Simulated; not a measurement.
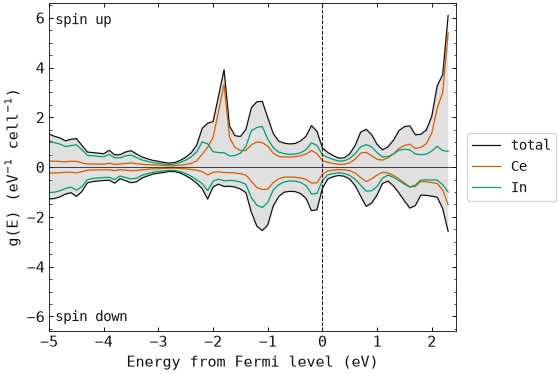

Density of states. Energies are counted from the Fermi level. The partial curves are projected on Löwdin-orthogonalised atomic shells. Spin-down states are drawn negative.

The material is CeIn₃, space group Pm-3m (No. 221), 4 atoms in the cell, AuCu3 type.

Method: DFT LDA+U by linear response, scalar-relativistic, plane waves, PAW, spin-polarised, 6×6×6 k mesh, 420 eV cutoff, Gaussian smearing of 0.05 eV.

Q: Metal or insulator, and how many states lie at the Fermi level?

A: It is a metal. The density of states at the Fermi level isn't well fixed here: it changes fast, and within 0.3 eV it runs from 0.69 to 3.4 per eV and cell.

Q: What do the unequal spin channels mean for the moment?

A: The two spin channels differ: the cell has a net moment of 1.0 μB, with spin up in the majority.

The run may have settled in a state above the lowest, so this need not be the ground state.

The run behind this (4 atoms in its input) took 2.2 min (wall time) on 4 threads of Arm Neoverse V1, with a peak memory of 1.5 GiB. The host was shared with other jobs. The program was a development build.
